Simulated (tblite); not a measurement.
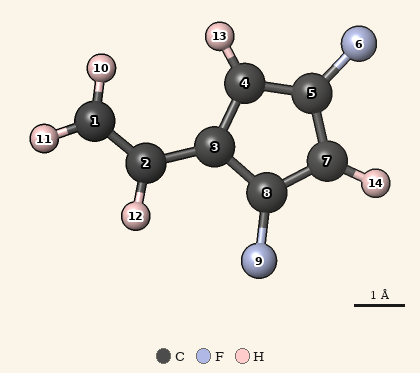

The starting structure (ball-and-stick view, seen on its broad side; atoms are numbered from 1 in the order of the input).

# Run report: C$_{7}$H$_{5}$F$_{2}$ (charge −1), molecular dynamics (part 1 of 3)

System: C$_{7}$H$_{5}$F$_{2}$, charge −1, SMILES C=Cc1c[c-](F)cc1F.
Method: GFN2-xTB Langevin dynamics, gas phase (tblite 0.8.0).

Output:
```
t/fs     T/K      E/eV
    0.0   232.4   -739.45621
   25.0   177.6   -739.14436
   50.0   263.3   -739.16044
   75.0   170.3   -739.05787
  100.0   193.9   -738.97245
  125.0   294.5   -739.20446
  150.0   155.7   -739.06737
  175.0   193.2   -739.11770
  200.0   134.8   -739.08248
  225.0   215.0   -739.08131
  250.0   268.1   -739.11342
  275.0   231.1   -738.93074
  300.0   233.7   -738.87649
  325.0   343.1   -739.15690
  350.0   358.7   -738.99883
  375.0   290.9   -738.97851
  400.0   187.1   -738.88752
  425.0   223.1   -738.94975
  450.0   291.3   -739.08460
  475.0   278.3   -739.07331
  500.0   354.8   -739.13459
  525.0   217.3   -738.87540
  550.0   199.1   -738.91315
  575.0   314.8   -739.09468
  600.0   213.4   -738.94836
  625.0   267.6   -738.98610
  650.0   293.5   -739.00782
  675.0   288.5   -739.07975
  700.0   274.8   -739.02825
  725.0   311.8   -739.01890
  750.0   325.1   -738.93641
  775.0   338.4   -738.99295
  800.0   214.5   -738.61098
  825.0   393.7   -739.01638
  850.0   284.5   -738.89403
  875.0   361.7   -739.02702
  900.0   228.9   -738.91499
  925.0   357.4   -739.00701
  950.0   299.1   -738.96509
  975.0   259.3   -739.01938
 1000.0   325.8   -739.06482
```

Trajectory as extended XYZ (Å, eV, eV/Å), 41 frames, from step=0 to step=40:
```
14
Properties=species:S:1:pos:R:3:forces:R:3 step=0 time_fs=0.0 energy=-739.45621 temperature=232.4
C     2.4834   -0.2044   -0.6850   -0.0008   0.0042  -0.0011
C     1.4115    0.5853   -0.5444   -0.0011   0.0000   0.0013
C     0.1148    0.2119   -0.0816   -0.0044  -0.0015  -0.0005
C    -0.3521   -1.0618    0.3352    0.0016   0.0012  -0.0001
C    -1.6707   -0.9139    0.6893   -0.0011  -0.0037   0.0021
F    -2.4884   -1.9291    1.1526   -0.0018  -0.0051   0.0011
C    -2.0964    0.4109    0.5229    0.0007  -0.0029  -0.0004
C    -0.9840    1.0778    0.0499   -0.0010   0.0017   0.0013
F    -0.9596    2.4254   -0.2534    0.0008   0.0014  -0.0007
H     2.4537   -1.2545   -0.4451   -0.0037   0.0066  -0.0005
H     3.4281    0.1751   -1.0459    0.0028  -0.0008  -0.0003
H     1.5119    1.6366   -0.8051    0.0047  -0.0049  -0.0007
H     0.2211   -1.9705    0.3669   -0.0009  -0.0018   0.0008
H    -3.0740    0.8107    0.7215    0.0040   0.0056  -0.0022
14
Properties=species:S:1:pos:R:3:forces:R:3 step=1 time_fs=25.0 energy=-739.14436 temperature=177.6
C     2.3634   -0.2404   -0.7407   -1.7834  -0.1074   1.0065
C     1.3293    0.6074   -0.5681    0.8064   0.7460  -0.5300
C     0.0707    0.2981    0.0161    0.3648  -1.6634   0.1894
C    -0.3406   -1.0376    0.4357   -0.4438   1.2564  -0.1310
C    -1.6913   -0.9250    0.6924   -0.3288   0.4940   0.2724
F    -2.5297   -1.9911    1.1345    0.6542   0.9459  -0.3347
C    -2.1562    0.4250    0.5146    0.0464  -0.8568   0.1867
C    -1.0341    1.1434    0.1218   -0.1754  -1.1098  -0.1820
F    -0.9259    2.4258   -0.3235   -0.5180   0.6440   0.1149
H     2.3104   -1.2332   -0.3391    0.0307  -0.2435  -0.0245
H     3.2626    0.0485   -1.1540    1.5272   0.5247  -0.8266
H     1.4861    1.6443   -0.9899   -0.4200  -0.9379   0.5638
H     0.2830   -1.9139    0.5653   -0.2333   0.3058  -0.1897
H    -3.1817    0.7487    0.6847    0.4728   0.0021  -0.1153
14
Properties=species:S:1:pos:R:3:forces:R:3 step=2 time_fs=50.0 energy=-739.16044 temperature=263.3
C     2.2612   -0.2519   -0.7913    0.8687  -0.8040  -0.8139
C     1.2972    0.6139   -0.5117    0.0131   1.1318  -0.5768
C     0.0497    0.2877    0.0665   -0.5349  -1.9714   0.0171
C    -0.4376   -1.0555    0.4575    0.7211   1.2789  -0.7010
C    -1.7628   -0.8825    0.7388    0.3891  -0.0313  -0.0778
F    -2.5681   -1.8982    1.1296   -0.7325  -0.7197   0.3654
C    -2.1949    0.4232    0.5568    0.5973   0.4227  -0.3146
C    -1.0783    1.0962    0.0791   -0.5028   0.3869   0.4964
F    -1.1144    2.4337   -0.2924    0.1397  -0.1631   0.1549
H     2.1031   -1.3053   -0.5866    0.2301   0.1848   0.0701
H     3.1299   -0.0239   -1.4310   -0.3984   0.0232   0.6363
H     1.4327    1.6701   -0.8464   -0.1695  -0.6668   0.4015
H     0.0401   -2.0345    0.3601    0.0523   0.7548   0.2790
H    -3.1548    0.8312    0.7184   -0.6732   0.1731   0.0633
14
Properties=species:S:1:pos:R:3:forces:R:3 step=3 time_fs=75.0 energy=-739.05787 temperature=170.3
C     2.3413   -0.1662   -0.8899    0.3189  -1.2916   0.7255
C     1.3279    0.5813   -0.4547   -0.3670   0.5305  -0.3524
C    -0.0115    0.2864   -0.1037   -0.9969  -2.0732   1.3956
C    -0.4717   -1.0040    0.3660   -0.4319  -0.5879   0.3215
C    -1.8072   -0.9376    0.7973    1.1420   0.3571  -0.7997
F    -2.7006   -1.9113    1.2256    0.6786  -0.0964  -0.0351
C    -2.2350    0.3647    0.5882    0.2029   0.8750   0.0606
C    -1.1246    1.0866    0.1683   -0.6435   0.6640  -0.7010
F    -1.2786    2.4179   -0.2174    0.2795  -0.0507   0.1009
H     2.3097   -1.2691   -0.8214   -0.0062   0.7352  -0.2972
H     3.3295    0.2656   -1.0054   -0.1668  -0.0895  -0.2181
H     1.4998    1.6318   -0.4743    0.2100   1.0016  -0.0484
H     0.1689   -1.8656    0.4967   -0.0688   0.0305  -0.2041
H    -3.1989    0.7892    0.7868   -0.1508  -0.0044   0.0520
14
Properties=species:S:1:pos:R:3:forces:R:3 step=4 time_fs=100.0 energy=-738.97245 temperature=193.9
C     2.2661   -0.1430   -0.8582   -1.5535   0.1381  -0.1482
C     1.2198    0.6237   -0.4691    2.5101   0.1330  -0.4780
C    -0.0171    0.1799   -0.0627   -2.8605  -0.0077   0.4995
C    -0.4815   -1.1364    0.2784   -1.8422   1.6218   0.6627
C    -1.8083   -0.9402    0.7604    1.2147  -1.1546  -0.0469
F    -2.6039   -1.9429    1.3334    0.3398   0.2246  -0.3315
C    -2.2141    0.3883    0.7023   -0.1974   0.1668  -0.2379
C    -1.1413    1.0457    0.1475    0.1029   0.7177   0.0412
F    -1.3409    2.4379   -0.1456    0.9253  -1.1443   0.1484
H     1.9941   -1.1604   -1.0691    0.6583  -0.3217  -0.0221
H     3.1552    0.2970   -1.2355    0.5871  -0.0680  -0.0344
H     1.4335    1.6733   -0.3461   -0.2119   0.4589  -0.0766
H     0.0946   -2.0350    0.2465   -0.0459  -0.1300   0.0880
H    -3.1508    0.8893    0.9582    0.3731  -0.6346  -0.0644
14
Properties=species:S:1:pos:R:3:forces:R:3 step=5 time_fs=125.0 energy=-739.20446 temperature=294.5
C     2.1766   -0.1918   -0.9144    0.6364   0.1208   0.8931
C     1.1931    0.6066   -0.4737   -0.1857   0.9149  -0.7631
C    -0.1264    0.2244   -0.0850   -0.2745   0.0749   0.2225
C    -0.4821   -1.0823    0.3049   -0.7819  -0.1299   0.3784
C    -1.7662   -0.9971    0.8187    0.3808  -0.9152  -0.0494
F    -2.4347   -2.0807    1.4014    0.0294   0.3078  -0.2722
C    -2.3028    0.2941    0.7342    0.4302  -0.4174  -0.2095
C    -1.2818    1.0210    0.1564    1.0570  -0.1449   0.0172
F    -1.2644    2.3690   -0.0904   -0.3216   0.4095  -0.0333
H     2.0637   -1.2436   -0.7061    0.3017  -0.1255  -0.4923
H     3.2011    0.1989   -1.0976   -0.8943  -0.4113  -0.0003
H     1.3723    1.6848   -0.5517   -0.1808  -0.0928   0.0179
H     0.1337   -1.9588    0.1902   -0.1525   0.0360   0.2410
H    -3.3110    0.5340    0.9969   -0.0441   0.3731   0.0501
14
Properties=species:S:1:pos:R:3:forces:R:3 step=6 time_fs=150.0 energy=-739.06737 temperature=155.7
C     2.0901   -0.2287   -0.7943    1.1677  -0.7832  -0.7669
C     1.0938    0.6064   -0.6485   -2.3357   0.5603   0.6880
C    -0.1816    0.2031   -0.0905    0.9315   0.1889  -0.6210
C    -0.5289   -1.1047    0.3097    2.1158  -0.2833  -0.3227
C    -1.7444   -1.0737    0.8803   -0.4798   0.0526   0.0314
F    -2.3096   -2.2252    1.4385   -0.3396   0.6951  -0.1244
C    -2.2564    0.2336    0.7674   -0.5368  -0.2598   0.5797
C    -1.2661    1.0276    0.1912   -0.5255  -0.5761   0.3079
F    -1.2849    2.3939   -0.0635   -0.3078  -0.4152   0.1464
H     1.8913   -1.2887   -0.6726    0.5904   0.3101   0.1094
H     3.0318    0.1168   -1.2003    0.1197  -0.3512   0.0166
H     1.1209    1.6564   -0.8931    0.4305   0.2308   0.0208
H     0.1980   -1.9082    0.2954   -0.4409  -0.0936  -0.0104
H    -3.2139    0.4325    1.1920   -0.3894   0.7247  -0.0549
14
Properties=species:S:1:pos:R:3:forces:R:3 step=7 time_fs=175.0 energy=-739.11770 temperature=193.2
C     2.1390   -0.2308   -0.8192   -0.3064  -0.3391   0.8546
C     1.0854    0.5799   -0.7434   -1.9253  -1.2467   0.9828
C    -0.1590    0.1820   -0.1065    0.4765  -0.4079   0.2426
C    -0.4616   -1.1423    0.3910    2.3691   0.7636  -1.7015
C    -1.6759   -1.0970    0.9333   -1.5030  -0.1502   0.6531
F    -2.2708   -2.2571    1.4180   -0.3955   0.3510   0.2016
C    -2.2128    0.2123    0.8948   -1.6422  -1.0346   0.7326
C    -1.2856    0.9523    0.2265    0.6989   0.3859  -0.1550
F    -1.4230    2.3116    0.0344    0.1011   0.0951  -0.1744
H     2.1773   -1.1625   -0.2241    0.1506   0.7610  -0.8093
H     2.9747    0.1433   -1.3344    1.1843  -0.1495  -0.3996
H     1.0309    1.5277   -1.2073    0.2927   0.8340  -0.5168
H     0.1757   -1.9970    0.1660   -0.4097   0.2238   0.3660
H    -3.2223    0.4943    1.2504    0.9087  -0.0863  -0.2765
14
Properties=species:S:1:pos:R:3:forces:R:3 step=8 time_fs=200.0 energy=-739.08248 temperature=134.8
C     2.2402   -0.2596   -0.8414   -1.8713   1.0762  -0.2013
C     1.1205    0.5254   -0.8296   -0.4114  -0.6350   1.1634
C    -0.1142    0.1595   -0.1179   -0.1038  -0.4669   0.2668
C    -0.3931   -1.1883    0.3460   -0.9675   2.2340  -0.0713
C    -1.6309   -1.1748    0.9310   -0.3851  -0.0282   0.0482
F    -2.2793   -2.3241    1.3858    0.1202   0.2806   0.1048
C    -2.2154    0.1085    0.9175    1.5010  -1.2427  -0.4597
C    -1.2837    0.8951    0.2961    1.4884  -0.7277  -0.8191
F    -1.5328    2.2120    0.0760    0.1933   0.8797  -0.2439
H     2.1877   -1.2270   -0.3802    0.3534  -0.0205  -0.0914
H     3.0746    0.0488   -1.4332    0.4410  -0.1586  -0.0136
H     1.1447    1.5271   -1.2712    0.0084  -0.3164   0.0490
H     0.2048   -2.0271    0.3241    1.1209  -1.2780  -0.3333
H    -3.1119    0.4160    1.3238   -1.4876   0.4035   0.6014
14
Properties=species:S:1:pos:R:3:forces:R:3 step=9 time_fs=225.0 energy=-739.08131 temperature=215.0
C     2.1966   -0.2365   -0.9831    0.2082   1.5793  -0.7265
C     1.0739    0.4620   -0.7207    0.7883   0.9635  -1.3297
C    -0.1114    0.0790   -0.0944   -0.1808  -0.4357   0.1988
C    -0.3477   -1.2706    0.2494   -1.2024  -0.5029   0.7118
C    -1.6181   -1.3146    0.8271    0.7346   0.3142  -0.2021
F    -2.2542   -2.4218    1.3885    0.2107   0.3604  -0.3122
C    -2.1397   -0.0095    0.8369   -2.2978  -0.4140   0.9172
C    -1.2595    0.8330    0.2473    0.7269   0.5969  -0.4218
F    -1.5684    2.2140    0.0681    0.7162  -1.2018   0.0534
H     2.4225   -1.1875   -0.5959    0.0047  -0.8000   0.3170
H     2.9898    0.2171   -1.6199   -0.5955  -0.3514   0.6024
H     0.9588    1.4583   -1.1692    0.5169  -0.0613   0.0539
H     0.3026   -2.1119    0.0185   -0.2565   0.4064   0.2431
H    -3.1354    0.3156    1.1870    0.6266  -0.4537  -0.1053
14
Properties=species:S:1:pos:R:3:forces:R:3 step=10 time_fs=250.0 energy=-739.11342 temperature=268.1
C     2.1223   -0.2254   -1.1159    0.5510  -1.0545  -0.1490
C     1.0892    0.5380   -0.7558   -0.7468  -0.4131   1.0161
C    -0.0871    0.0072   -0.0975   -0.4054  -0.2291   0.0966
C    -0.3557   -1.3192    0.3270   -0.8694  -0.5694  -0.0426
C    -1.6759   -1.3382    0.8134    2.4636  -0.3012  -0.7987
F    -2.2251   -2.4556    1.2903   -0.9713  -1.5299   0.6812
C    -2.2753   -0.1042    0.7832   -0.0294   0.5916   0.1822
C    -1.2599    0.6899    0.2813   -0.0681   1.4309  -0.6215
F    -1.4189    2.0683    0.0976    0.0092  -0.1466  -0.0632
H     2.0628   -1.3382   -1.0816   -0.0909   1.0527   0.1889
H     3.1165    0.1073   -1.4133   -0.4633   0.3106  -0.2021
H     1.0634    1.6190   -0.8230    0.4049   0.0379  -0.1609
H     0.2691   -2.2138    0.2221   -0.3007   0.6035   0.0758
H    -3.2818    0.1153    1.1336    0.5165   0.2166  -0.2029
14
Properties=species:S:1:pos:R:3:forces:R:3 step=11 time_fs=275.0 energy=-738.93074 temperature=231.1
C     2.0232   -0.1488   -1.2587    0.3754  -0.1183   0.0086
C     1.0193    0.5111   -0.6745   -0.2966  -0.5681  -0.5630
C    -0.1381   -0.0371   -0.0737    0.2237  -1.1660   0.4234
C    -0.4101   -1.3881    0.3045   -1.2108   1.1266   0.3541
C    -1.7025   -1.4276    0.8793    2.6387   0.3809  -1.6315
F    -2.3038   -2.6196    1.2657   -0.1475   0.6711   0.0886
C    -2.2155   -0.1226    0.7891    0.7007  -0.7518  -0.1594
C    -1.2739    0.7091    0.1890   -0.6246  -0.4682   1.1725
F    -1.2983    2.0904    0.1149   -0.4208  -0.1501  -0.0917
H     2.2813   -1.2039   -1.2058   -0.5967   0.2386   0.2064
H     2.7030    0.3980   -1.8649    0.7211   0.4480  -0.2507
H     0.9098    1.5763   -0.8118    0.3739   0.2406  -0.2011
H     0.3211   -2.1289    0.1751    0.3800  -0.9658   0.0320
H    -3.1449    0.0280    1.1869   -2.1166   1.0825   0.6118
14
Properties=species:S:1:pos:R:3:forces:R:3 step=12 time_fs=300.0 energy=-738.87649 temperature=233.7
C     2.0491   -0.0240   -1.3574    0.2190   2.6236  -0.0788
C     0.9273    0.5048   -0.8298    0.5834  -0.4291   1.0725
C    -0.1469   -0.1247   -0.0918    0.3666  -0.4698  -0.0751
C    -0.4135   -1.4985    0.2942   -1.1172   2.1608  -0.2950
C    -1.7136   -1.4186    0.8412    1.5595   0.3512  -0.6236
F    -2.3631   -2.5372    1.2485   -0.6641  -0.6547   0.4986
C    -2.2552   -0.0968    0.9078   -0.2768  -1.4317   0.0674
C    -1.2176    0.6517    0.3805   -0.5330   0.1948  -0.6218
F    -1.2931    1.9998    0.0869   -0.1746   0.1716   0.2263
H     2.2762   -1.0109   -1.4924    0.0314  -2.3250  -0.0217
H     2.8953    0.6113   -1.7257   -1.0045  -0.1885   0.2053
H     0.8925    1.5906   -0.7385   -0.0438  -0.0932  -0.2916
H     0.2953   -2.2947    0.0888   -0.7039   0.0455   0.2781
H    -3.3250    0.1097    1.2182    1.7578   0.0444  -0.3404
14
Properties=species:S:1:pos:R:3:forces:R:3 step=13 time_fs=325.0 energy=-739.15690 temperature=343.1
C     2.0655    0.0067   -1.4099    0.9306  -0.3816  -0.4883
C     1.0006    0.5126   -0.7888   -0.4491  -0.2729   0.0237
C    -0.1088   -0.1197   -0.1394   -0.5759  -0.1846   0.8342
C    -0.4521   -1.4677    0.2239    1.0577  -0.3359  -0.6519
C    -1.6721   -1.4778    0.8595   -0.1857   1.1405  -0.0150
F    -2.4271   -2.5595    1.2552    0.2921  -0.2040   0.1004
C    -2.1528   -0.1486    0.9918   -0.3594   0.5421  -0.0091
C    -1.1921    0.6336    0.3612   -0.3932   0.1385   0.2230
F    -1.3532    2.0104    0.1952    0.1894  -0.3564   0.1285
H     2.3870   -1.0294   -1.3378   -0.4504   0.0586  -0.0898
H     2.7315    0.5909   -2.0665   -0.3446  -0.0057   0.6899
H     0.8842    1.5852   -0.7993   -0.0991   0.3009  -0.2993
H     0.2166   -2.3142   -0.0121   -0.7006   0.4370   0.2335
H    -3.0724    0.2741    1.4866    1.0883  -0.8765  -0.6798
```

The tblite run behind this (14 atoms in its input) took 11 s on one thread of Intel Xeon Platinum 8488C, with a peak memory of 0.18 GiB. The host was shared with other jobs, which can slow a run.
